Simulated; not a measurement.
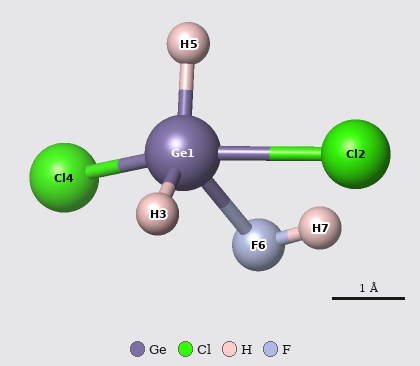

The starting structure (ball-and-stick view, seen at a tilt; atoms are numbered from 1 in the order of the input). Sticks mark near contacts. Bond lengths as drawn: Cl–Ge 2.18 to 2.47 Å, F–Ge 2.09 Å, F–H 1.03 Å and Ge–H 1.52 Å.

**Molecular dynamics, with input and output: GeH3Cl2F (part 1 of 4)**

- system: GeH3Cl2F
- method: RKS r2SCAN-D4/def2-SVP

It belongs to a series of runs on one base structure; here: dynamics from the highest image of the converged band. Figures and captions count atoms from 1; the log counts them from 0 in places.

**What the program printed**
```
Engine: dft, aarch64-unknown-linux-gnu
Functional definition: r2SCAN
  parameter k0 = 0.174
  parameter k1 = 0.065
  parameter a1 = 4.9479
  exchange = r2scan_x(k0 = k0, k1 = k1, a1 = a1)
  correlation = r2scan_c
1063 factors; their error is unknown
mean field evaluation 1: about -84309.2672 eV, gradient 3.1e1 eV
mean field evaluation 2: about -84307.0592 eV, gradient 4.9e1 eV
mean field evaluation 4: about -84310.7345 eV, gradient 2.1e0 eV
mean field evaluation 8: about -84310.7470 eV, gradient 3.7e-2 eV
mean field evaluation 16: about -84310.6783 eV, gradient 2.2e-5 eV
mean field -84310.67825342 eV, -3098.3602779831 hartree, gradient 2.2e-5 eV, S^2 0.000000; 0 other end points of the search recorded, 0 dependent functions left out
the calculation of the forces begins
reference -84310.67826094 eV, -3098.3602782591 hartree; 39, 39 occupied and 58, 58 virtual orbitals, 1063 factors
md step     0: t =     0.00 fs  T =   300.0 K  F+E_penalty+E_count = -84310.71618392 eV  E_kin = 0.193890 eV  conserved = -84310.52229392 eV  (27 SCF iters)
these checks for a lower state are left out or cut short: starts, cluster_reference, orbital_swaps, neighbouring_geometries, increment
1063 factors; their error is unknown
mean field -84310.67446767 eV, -3098.3601388592 hartree, gradient 1.2e-5 eV, S^2 0.000000; 0 other end points of the search recorded, 0 dependent functions left out
the calculation of the forces begins
reference -84310.67447517 eV, -3098.3601391348 hartree; 39, 39 occupied and 58, 58 virtual orbitals, 1063 factors
md step     1: t =     0.50 fs  T =   294.2 K  F+E_penalty+E_count = -84310.71240581 eV  E_kin = 0.190113 eV  conserved = -84310.52229261 eV  (32 SCF iters)
[... from here on the SCF iterations and repeated set-up lines of each step are left out, up to the last step ...]
md step     2: t =     1.00 fs  T =   277.8 K  F+E_penalty+E_count = -84310.70171500 eV  E_kin = 0.179515 eV  conserved = -84310.52219974 eV  (31 SCF iters)
md step     3: t =     1.50 fs  T =   253.3 K  F+E_penalty+E_count = -84310.68573822 eV  E_kin = 0.163718 eV  conserved = -84310.52202034 eV  (31 SCF iters)
md step     4: t =     2.00 fs  T =   225.3 K  F+E_penalty+E_count = -84310.66741730 eV  E_kin = 0.145629 eV  conserved = -84310.52178850 eV  (32 SCF iters)
md step     5: t =     2.50 fs  T =   199.4 K  F+E_penalty+E_count = -84310.65045766 eV  E_kin = 0.128893 eV  conserved = -84310.52156425 eV  (31 SCF iters)
md step     6: t =     3.00 fs  T =   181.0 K  F+E_penalty+E_count = -84310.63838837 eV  E_kin = 0.116972 eV  conserved = -84310.52141657 eV  (32 SCF iters)
md step     7: t =     3.50 fs  T =   173.5 K  F+E_penalty+E_count = -84310.63351823 eV  E_kin = 0.112125 eV  conserved = -84310.52139322 eV  (32 SCF iters)
md step     8: t =     4.00 fs  T =   177.5 K  F+E_penalty+E_count = -84310.63621682 eV  E_kin = 0.114718 eV  conserved = -84310.52149872 eV  (32 SCF iters)
md step     9: t =     4.50 fs  T =   190.5 K  F+E_penalty+E_count = -84310.64484217 eV  E_kin = 0.123148 eV  conserved = -84310.52169380 eV  (31 SCF iters)
md step    10: t =     5.00 fs  T =   208.0 K  F+E_penalty+E_count = -84310.65633113 eV  E_kin = 0.134416 eV  conserved = -84310.52191478 eV  (31 SCF iters)
md step    11: t =     5.50 fs  T =   224.5 K  F+E_penalty+E_count = -84310.66716543 eV  E_kin = 0.145065 eV  conserved = -84310.52210031 eV  (32 SCF iters)
md step    12: t =     6.00 fs  T =   235.3 K  F+E_penalty+E_count = -84310.67431549 eV  E_kin = 0.152103 eV  conserved = -84310.52221238 eV  (31 SCF iters)
md step    13: t =     6.50 fs  T =   237.7 K  F+E_penalty+E_count = -84310.67586170 eV  E_kin = 0.153623 eV  conserved = -84310.52223876 eV  (32 SCF iters)
md step    14: t =     7.00 fs  T =   230.6 K  F+E_penalty+E_count = -84310.67121129 eV  E_kin = 0.149022 eV  conserved = -84310.52218925 eV  (32 SCF iters)
md step    15: t =     7.50 fs  T =   214.9 K  F+E_penalty+E_count = -84310.66097552 eV  E_kin = 0.138890 eV  conserved = -84310.52208572 eV  (32 SCF iters)
md step    16: t =     8.00 fs  T =   192.9 K  F+E_penalty+E_count = -84310.64665038 eV  E_kin = 0.124697 eV  conserved = -84310.52195313 eV  (32 SCF iters)
md step    17: t =     8.50 fs  T =   167.8 K  F+E_penalty+E_count = -84310.63023272 eV  E_kin = 0.108419 eV  conserved = -84310.52181421 eV  (28 SCF iters)
md step    18: t =     9.00 fs  T =   142.6 K  F+E_penalty+E_count = -84310.61386026 eV  E_kin = 0.092173 eV  conserved = -84310.52168695 eV  (32 SCF iters)
md step    19: t =     9.50 fs  T =   120.6 K  F+E_penalty+E_count = -84310.59951977 eV  E_kin = 0.077936 eV  conserved = -84310.52158395 eV  (31 SCF iters)
md step    20: t =    10.00 fs  T =   104.2 K  F+E_penalty+E_count = -84310.58883498 eV  E_kin = 0.067322 eV  conserved = -84310.52151340 eV  (32 SCF iters)
md step    21: t =    10.50 fs  T =    95.1 K  F+E_penalty+E_count = -84310.58292477 eV  E_kin = 0.061445 eV  conserved = -84310.52148018 eV  (24 SCF iters)
md step    22: t =    11.00 fs  T =    94.1 K  F+E_penalty+E_count = -84310.58231756 eV  E_kin = 0.060831 eV  conserved = -84310.52148671 eV  (24 SCF iters)
md step    23: t =    11.50 fs  T =   101.2 K  F+E_penalty+E_count = -84310.58690984 eV  E_kin = 0.065377 eV  conserved = -84310.52153316 eV  (32 SCF iters)
md step    24: t =    12.00 fs  T =   115.0 K  F+E_penalty+E_count = -84310.59596480 eV  E_kin = 0.074347 eV  conserved = -84310.52161733 eV  (32 SCF iters)
md step    25: t =    12.50 fs  T =   133.7 K  F+E_penalty+E_count = -84310.60815534 eV  E_kin = 0.086422 eV  conserved = -84310.52173350 eV  (32 SCF iters)
md step    26: t =    13.00 fs  T =   154.4 K  F+E_penalty+E_count = -84310.62166685 eV  E_kin = 0.099796 eV  conserved = -84310.52187075 eV  (32 SCF iters)
md step    27: t =    13.50 fs  T =   173.9 K  F+E_penalty+E_count = -84310.63438168 eV  E_kin = 0.112369 eV  conserved = -84310.52201218 eV  (32 SCF iters)
md step    28: t =    14.00 fs  T =   188.8 K  F+E_penalty+E_count = -84310.64416096 eV  E_kin = 0.122028 eV  conserved = -84310.52213342 eV  (32 SCF iters)
md step    29: t =    14.50 fs  T =   196.5 K  F+E_penalty+E_count = -84310.64922670 eV  E_kin = 0.127020 eV  conserved = -84310.52220650 eV  (32 SCF iters)
md step    30: t =    15.00 fs  T =   195.6 K  F+E_penalty+E_count = -84310.64859225 eV  E_kin = 0.126386 eV  conserved = -84310.52220607 eV  (32 SCF iters)
md step    31: t =    15.50 fs  T =   186.2 K  F+E_penalty+E_count = -84310.64243368 eV  E_kin = 0.120313 eV  conserved = -84310.52212082 eV  (32 SCF iters)
md step    32: t =    16.00 fs  T =   170.6 K  F+E_penalty+E_count = -84310.63223617 eV  E_kin = 0.110273 eV  conserved = -84310.52196341 eV  (32 SCF iters)
md step    33: t =    16.50 fs  T =   152.9 K  F+E_penalty+E_count = -84310.62057062 eV  E_kin = 0.098798 eV  conserved = -84310.52177308 eV  (32 SCF iters)
md step    34: t =    17.00 fs  T =   137.5 K  F+E_penalty+E_count = -84310.61047695 eV  E_kin = 0.088872 eV  conserved = -84310.52160485 eV  (32 SCF iters)
md step    35: t =    17.50 fs  T =   128.6 K  F+E_penalty+E_count = -84310.60462337 eV  E_kin = 0.083117 eV  conserved = -84310.52150680 eV  (31 SCF iters)
md step    36: t =    18.00 fs  T =   128.5 K  F+E_penalty+E_count = -84310.60456188 eV  E_kin = 0.083058 eV  conserved = -84310.52150356 eV  (27 SCF iters)
md step    37: t =    18.50 fs  T =   137.3 K  F+E_penalty+E_count = -84310.61035370 eV  E_kin = 0.088765 eV  conserved = -84310.52158825 eV  (32 SCF iters)
md step    38: t =    19.00 fs  T =   153.1 K  F+E_penalty+E_count = -84310.62066615 eV  E_kin = 0.098935 eV  conserved = -84310.52173115 eV  (31 SCF iters)
md step    39: t =    19.50 fs  T =   172.3 K  F+E_penalty+E_count = -84310.63322640 eV  E_kin = 0.111333 eV  conserved = -84310.52189309 eV  (31 SCF iters)
md step    40: t =    20.00 fs  T =   190.9 K  F+E_penalty+E_count = -84310.64542884 eV  E_kin = 0.123392 eV  conserved = -84310.52203691 eV  (32 SCF iters)
md step    41: t =    20.50 fs  T =   205.4 K  F+E_penalty+E_count = -84310.65491453 eV  E_kin = 0.132778 eV  conserved = -84310.52213698 eV  (30 SCF iters)
md step    42: t =    21.00 fs  T =   213.2 K  F+E_penalty+E_count = -84310.65999673 eV  E_kin = 0.137818 eV  conserved = -84310.52217920 eV  (31 SCF iters)
md step    43: t =    21.50 fs  T =   213.1 K  F+E_penalty+E_count = -84310.65988999 eV  E_kin = 0.137727 eV  conserved = -84310.52216298 eV  (31 SCF iters)
md step    44: t =    22.00 fs  T =   205.2 K  F+E_penalty+E_count = -84310.65473411 eV  E_kin = 0.132636 eV  conserved = -84310.52209795 eV  (32 SCF iters)
md step    45: t =    22.50 fs  T =   191.0 K  F+E_penalty+E_count = -84310.64545574 eV  E_kin = 0.123456 eV  conserved = -84310.52199977 eV  (32 SCF iters)
md step    46: t =    23.00 fs  T =   172.7 K  F+E_penalty+E_count = -84310.63352879 eV  E_kin = 0.111643 eV  conserved = -84310.52188620 eV  (32 SCF iters)
md step    47: t =    23.50 fs  T =   153.1 K  F+E_penalty+E_count = -84310.62069538 eV  E_kin = 0.098921 eV  conserved = -84310.52177423 eV  (32 SCF iters)
md step    48: t =    24.00 fs  T =   134.6 K  F+E_penalty+E_count = -84310.60869546 eV  E_kin = 0.087018 eV  conserved = -84310.52167789 eV  (32 SCF iters)
md step    49: t =    24.50 fs  T =   119.8 K  F+E_penalty+E_count = -84310.59903635 eV  E_kin = 0.077428 eV  conserved = -84310.52160834 eV  (31 SCF iters)
md step    50: t =    25.00 fs  T =   110.2 K  F+E_penalty+E_count = -84310.59281154 eV  E_kin = 0.071238 eV  conserved = -84310.52157344 eV  (31 SCF iters)
md step    51: t =    25.50 fs  T =   106.8 K  F+E_penalty+E_count = -84310.59057222 eV  E_kin = 0.068994 eV  conserved = -84310.52157804 eV  (32 SCF iters)
md step    52: t =    26.00 fs  T =   109.3 K  F+E_penalty+E_count = -84310.59225168 eV  E_kin = 0.070628 eV  conserved = -84310.52162350 eV  (32 SCF iters)
md step    53: t =    26.50 fs  T =   116.7 K  F+E_penalty+E_count = -84310.59715093 eV  E_kin = 0.075444 eV  conserved = -84310.52170644 eV  (30 SCF iters)
md step    54: t =    27.00 fs  T =   127.2 K  F+E_penalty+E_count = -84310.60400468 eV  E_kin = 0.082188 eV  conserved = -84310.52181664 eV  (28 SCF iters)
md step    55: t =    27.50 fs  T =   138.0 K  F+E_penalty+E_count = -84310.61115571 eV  E_kin = 0.089221 eV  conserved = -84310.52193519 eV  (30 SCF iters)
md step    56: t =    28.00 fs  T =   146.7 K  F+E_penalty+E_count = -84310.61685885 eV  E_kin = 0.094824 eV  conserved = -84310.52203526 eV  (30 SCF iters)
md step    57: t =    28.50 fs  T =   151.0 K  F+E_penalty+E_count = -84310.61969745 eV  E_kin = 0.097610 eV  conserved = -84310.52208791 eV  (31 SCF iters)
md step    58: t =    29.00 fs  T =   150.0 K  F+E_penalty+E_count = -84310.61901662 eV  E_kin = 0.096943 eV  conserved = -84310.52207378 eV  (32 SCF iters)
md step    59: t =    29.50 fs  T =   144.2 K  F+E_penalty+E_count = -84310.61519041 eV  E_kin = 0.093192 eV  conserved = -84310.52199851 eV  (31 SCF iters)
md step    60: t =    30.00 fs  T =   135.6 K  F+E_penalty+E_count = -84310.60951221 eV  E_kin = 0.087615 eV  conserved = -84310.52189673 eV  (32 SCF iters)
md step    61: t =    30.50 fs  T =   126.6 K  F+E_penalty+E_count = -84310.60365278 eV  E_kin = 0.081835 eV  conserved = -84310.52181803 eV  (30 SCF iters)
md step    62: t =    31.00 fs  T =   119.3 K  F+E_penalty+E_count = -84310.59891524 eV  E_kin = 0.077120 eV  conserved = -84310.52179573 eV  (31 SCF iters)
md step    63: t =    31.50 fs  T =   114.4 K  F+E_penalty+E_count = -84310.59573906 eV  E_kin = 0.073916 eV  conserved = -84310.52182346 eV  (32 SCF iters)
md step    64: t =    32.00 fs  T =   111.3 K  F+E_penalty+E_count = -84310.59378052 eV  E_kin = 0.071918 eV  conserved = -84310.52186296 eV  (32 SCF iters)
md step    65: t =    32.50 fs  T =   109.2 K  F+E_penalty+E_count = -84310.59246348 eV  E_kin = 0.070587 eV  conserved = -84310.52187611 eV  (32 SCF iters)
md step    66: t =    33.00 fs  T =   107.8 K  F+E_penalty+E_count = -84310.59154717 eV  E_kin = 0.069697 eV  conserved = -84310.52185043 eV  (32 SCF iters)
md step    67: t =    33.50 fs  T =   107.6 K  F+E_penalty+E_count = -84310.59131971 eV  E_kin = 0.069515 eV  conserved = -84310.52180457 eV  (31 SCF iters)
md step    68: t =    34.00 fs  T =   109.2 K  F+E_penalty+E_count = -84310.59235710 eV  E_kin = 0.070589 eV  conserved = -84310.52176789 eV  (32 SCF iters)
md step    69: t =    34.50 fs  T =   113.5 K  F+E_penalty+E_count = -84310.59510614 eV  E_kin = 0.073345 eV  conserved = -84310.52176096 eV  (31 SCF iters)
md step    70: t =    35.00 fs  T =   120.4 K  F+E_penalty+E_count = -84310.59958380 eV  E_kin = 0.077799 eV  conserved = -84310.52178477 eV  (32 SCF iters)
md step    71: t =    35.50 fs  T =   129.2 K  F+E_penalty+E_count = -84310.60534704 eV  E_kin = 0.083520 eV  conserved = -84310.52182683 eV  (32 SCF iters)
md step    72: t =    36.00 fs  T =   139.0 K  F+E_penalty+E_count = -84310.61168217 eV  E_kin = 0.089814 eV  conserved = -84310.52186809 eV  (28 SCF iters)
md step    73: t =    36.50 fs  T =   148.5 K  F+E_penalty+E_count = -84310.61788014 eV  E_kin = 0.095986 eV  conserved = -84310.52189462 eV  (32 SCF iters)
md step    74: t =    37.00 fs  T =   157.1 K  F+E_penalty+E_count = -84310.62344724 eV  E_kin = 0.101545 eV  conserved = -84310.52190182 eV  (32 SCF iters)
md step    75: t =    37.50 fs  T =   164.5 K  F+E_penalty+E_count = -84310.62818051 eV  E_kin = 0.106286 eV  conserved = -84310.52189426 eV  (32 SCF iters)
md step    76: t =    38.00 fs  T =   170.5 K  F+E_penalty+E_count = -84310.63210788 eV  E_kin = 0.110226 eV  conserved = -84310.52188216 eV  (32 SCF iters)
md step    77: t =    38.50 fs  T =   175.6 K  F+E_penalty+E_count = -84310.63534272 eV  E_kin = 0.113466 eV  conserved = -84310.52187678 eV  (32 SCF iters)
md step    78: t =    39.00 fs  T =   179.5 K  F+E_penalty+E_count = -84310.63792273 eV  E_kin = 0.116037 eV  conserved = -84310.52188543 eV  (31 SCF iters)
md step    79: t =    39.50 fs  T =   182.3 K  F+E_penalty+E_count = -84310.63970512 eV  E_kin = 0.117797 eV  conserved = -84310.52190826 eV  (31 SCF iters)
md step    80: t =    40.00 fs  T =   183.3 K  F+E_penalty+E_count = -84310.64037553 eV  E_kin = 0.118440 eV  conserved = -84310.52193533 eV  (31 SCF iters)
md step    81: t =    40.50 fs  T =   182.1 K  F+E_penalty+E_count = -84310.63960729 eV  E_kin = 0.117661 eV  conserved = -84310.52194662 eV  (31 SCF iters)
md step    82: t =    41.00 fs  T =   178.6 K  F+E_penalty+E_count = -84310.63735985 eV  E_kin = 0.115441 eV  conserved = -84310.52191882 eV  (31 SCF iters)
md step    83: t =    41.50 fs  T =   173.9 K  F+E_penalty+E_count = -84310.63421721 eV  E_kin = 0.112380 eV  conserved = -84310.52183751 eV  (31 SCF iters)
md step    84: t =    42.00 fs  T =   170.0 K  F+E_penalty+E_count = -84310.63156969 eV  E_kin = 0.109855 eV  conserved = -84310.52171438 eV  (30 SCF iters)
md step    85: t =    42.50 fs  T =   169.9 K  F+E_penalty+E_count = -84310.63139680 eV  E_kin = 0.109801 eV  conserved = -84310.52159562 eV  (32 SCF iters)
md step    86: t =    43.00 fs  T =   176.4 K  F+E_penalty+E_count = -84310.63554899 eV  E_kin = 0.114003 eV  conserved = -84310.52154626 eV  (31 SCF iters)
md step    87: t =    43.50 fs  T =   190.6 K  F+E_penalty+E_count = -84310.64476807 eV  E_kin = 0.123154 eV  conserved = -84310.52161440 eV  (31 SCF iters)
md step    88: t =    44.00 fs  T =   210.7 K  F+E_penalty+E_count = -84310.65798904 eV  E_kin = 0.136194 eV  conserved = -84310.52179512 eV  (32 SCF iters)
md step    89: t =    44.50 fs  T =   232.7 K  F+E_penalty+E_count = -84310.67242581 eV  E_kin = 0.150397 eV  conserved = -84310.52202912 eV  (32 SCF iters)
md step    90: t =    45.00 fs  T =   251.0 K  F+E_penalty+E_count = -84310.68446498 eV  E_kin = 0.162230 eV  conserved = -84310.52223482 eV  (27 SCF iters)
md step    91: t =    45.50 fs  T =   260.8 K  F+E_penalty+E_count = -84310.69089834 eV  E_kin = 0.168549 eV  conserved = -84310.52234886 eV  (31 SCF iters)
md step    92: t =    46.00 fs  T =   259.3 K  F+E_penalty+E_count = -84310.68990652 eV  E_kin = 0.167560 eV  conserved = -84310.52234617 eV  (31 SCF iters)
md step    93: t =    46.50 fs  T =   246.4 K  F+E_penalty+E_count = -84310.68147685 eV  E_kin = 0.159240 eV  conserved = -84310.52223648 eV  (32 SCF iters)
md step    94: t =    47.00 fs  T =   224.7 K  F+E_penalty+E_count = -84310.66727266 eV  E_kin = 0.145219 eV  conserved = -84310.52205342 eV  (31 SCF iters)
md step    95: t =    47.50 fs  T =   198.5 K  F+E_penalty+E_count = -84310.65012641 eV  E_kin = 0.128285 eV  conserved = -84310.52184165 eV  (32 SCF iters)
md step    96: t =    48.00 fs  T =   172.8 K  F+E_penalty+E_count = -84310.63334455 eV  E_kin = 0.111698 eV  conserved = -84310.52164664 eV  (32 SCF iters)
md step    97: t =    48.50 fs  T =   152.4 K  F+E_penalty+E_count = -84310.61998136 eV  E_kin = 0.098473 eV  conserved = -84310.52150812 eV  (31 SCF iters)
md step    98: t =    49.00 fs  T =   140.4 K  F+E_penalty+E_count = -84310.61221518 eV  E_kin = 0.090764 eV  conserved = -84310.52145074 eV  (32 SCF iters)
md step    99: t =    49.50 fs  T =   138.4 K  F+E_penalty+E_count = -84310.61095863 eV  E_kin = 0.089480 eV  conserved = -84310.52147869 eV  (32 SCF iters)
md step   100: t =    50.00 fs  T =   145.8 K  F+E_penalty+E_count = -84310.61578064 eV  E_kin = 0.094203 eV  conserved = -84310.52157727 eV  (31 SCF iters)
md step   101: t =    50.50 fs  T =   160.0 K  F+E_penalty+E_count = -84310.62512503 eV  E_kin = 0.103406 eV  conserved = -84310.52171918 eV  (31 SCF iters)
md step   102: t =    51.00 fs  T =   177.7 K  F+E_penalty+E_count = -84310.63672541 eV  E_kin = 0.114850 eV  conserved = -84310.52187590 eV  (31 SCF iters)
md step   103: t =    51.50 fs  T =   195.0 K  F+E_penalty+E_count = -84310.64806503 eV  E_kin = 0.126042 eV  conserved = -84310.52202278 eV  (32 SCF iters)
md step   104: t =    52.00 fs  T =   208.3 K  F+E_penalty+E_count = -84310.65677487 eV  E_kin = 0.134632 eV  conserved = -84310.52214276 eV  (31 SCF iters)
md step   105: t =    52.50 fs  T =   214.6 K  F+E_penalty+E_count = -84310.66092704 eV  E_kin = 0.138704 eV  conserved = -84310.52222313 eV  (30 SCF iters)
md step   106: t =    53.00 fs  T =   212.0 K  F+E_penalty+E_count = -84310.65926403 eV  E_kin = 0.137014 eV  conserved = -84310.52225029 eV  (30 SCF iters)
md step   107: t =    53.50 fs  T =   199.9 K  F+E_penalty+E_count = -84310.65142845 eV  E_kin = 0.129221 eV  conserved = -84310.52220790 eV  (31 SCF iters)
md step   108: t =    54.00 fs  T =   179.7 K  F+E_penalty+E_count = -84310.63820752 eV  E_kin = 0.116124 eV  conserved = -84310.52208399 eV  (28 SCF iters)
md step   109: t =    54.50 fs  T =   154.4 K  F+E_penalty+E_count = -84310.62168492 eV  E_kin = 0.099800 eV  conserved = -84310.52188510 eV  (29 SCF iters)
md step   110: t =    55.00 fs  T =   129.1 K  F+E_penalty+E_count = -84310.60508217 eV  E_kin = 0.083430 eV  conserved = -84310.52165240 eV  (29 SCF iters)
md step   111: t =    55.50 fs  T =   109.3 K  F+E_penalty+E_count = -84310.59208661 eV  E_kin = 0.070629 eV  conserved = -84310.52145797 eV  (31 SCF iters)
md step   112: t =    56.00 fs  T =    99.6 K  F+E_penalty+E_count = -84310.58573876 eV  E_kin = 0.064364 eV  conserved = -84310.52137436 eV  (32 SCF iters)
md step   113: t =    56.50 fs  T =   102.0 K  F+E_penalty+E_count = -84310.58734221 eV  E_kin = 0.065911 eV  conserved = -84310.52143140 eV  (32 SCF iters)
```

Run time: the r2SCAN-D4/def2-SVP dynamics run behind this (7 atoms in its input) took 7.8 min (wall time) on 4 threads of Arm Neoverse V1, with a peak memory of 0.17 GiB. Command: `dft run input.yaml --threads 4 --pin off --max-ram 5120MiB --backend cpu --events-out ev --progress --plain --runs-dir out`. The host was shared with other jobs. The program was a development build.
